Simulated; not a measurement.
Consider Sr₂C.

Input

```
crystal:
  lattice:
    - [4.2584033043, 0.0, 0.0]
    - [-2.1292016521, 3.6878854411, 0.0]
    - [0.0, 0.0, 7.4804480352]
  atoms:
    - { symbol: Sr, position: [0.6666666667, 0.3333333333, 0.5] }
    - { symbol: Sr, position: [0.6666666667, 0.3333333333, 0.0] }
    - { symbol: C, position: [0.0, 0.0, 0.5], spin: 1.19 }
basis:
  ecutwfc: 420
kpoints:
  mp_grid: { grid: [12, 12, 6] }
hamiltonian:
  xc: pbe
scf:
  occupations: { method: gaussian, width: 0.1 }
output:
  forces: true
  stress: true
  eigenvalues: true
  populations: true
  write_density: true
  write_potential: true
  elf: true
  volumetric_format: npy
magnetization:
  spin_polarized: true
relax:
  adjacent_minimum: "off"
  f_tol: 0.01
  max_steps: 80
  cell: { stress_tol: 0.05 }
```

Run with:

```sh
dft run input.yaml --threads 1 --pin off --max-ram 2560MiB --backend cpu --events-out ev --progress --plain --runs-dir out
```

Below, planes, directions and counts refer to the conventional cell (a = 4.36 Å, b = 4.36 Å, c = 7.67 Å, α = 90.00°, β = 90.00°, γ = 120.00°).

The fields are those of the relaxed geometry.

Space group P-6m2; a structure generated by program, which may or may not match a known phase; spin-polarised.

Theory: DFT PBE, scalar-relativistic, plane waves, PAW.

What will maps of the valence pseudo-density, electron localisation function and spin density show?

Answer. Sr–C (2.51 Å): ρ is about 0.29 e/Å³ halfway; the ELF peaks at about 0.85 in the valence shell of C, 0.7 Å from its nucleus, and drops to about 0.15 between the two atoms (no localised pair shows between them).
The ELF has a maximum of about 0.70 in the space between the atoms, on no atom or two-centre bond.
The largest spin moments sit on C: +1.1 μB in one cell of 3 atoms, with smaller moments on Sr (up to +0.09 μB): parallel main moments, as they must be, since the calculation's own cell holds one magnetic site. The cell of the calculation (3 atoms) carries 1.7 μB of net spin moment.

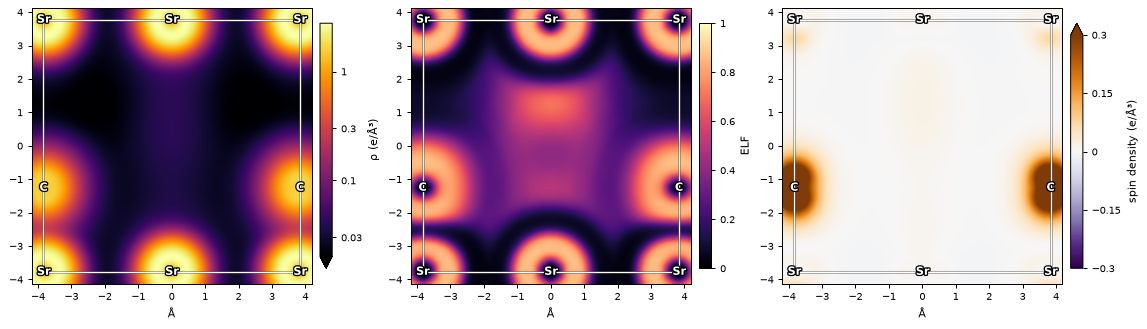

Computed valence pseudo-density, electron localisation function and spin density on the (110) plane of the conventional cell, in this order. 

The density is the valence pseudo-density of a PAW calculation; it isn't the true density close to the nuclei.

Time and hardware: the PBE cell relaxation behind this (3 atoms in its input) needed 5.6 min (wall time) on one thread of Arm Neoverse V1, with a peak memory of 0.61 GiB. The host was shared, so the time is rough. The program was a development build.
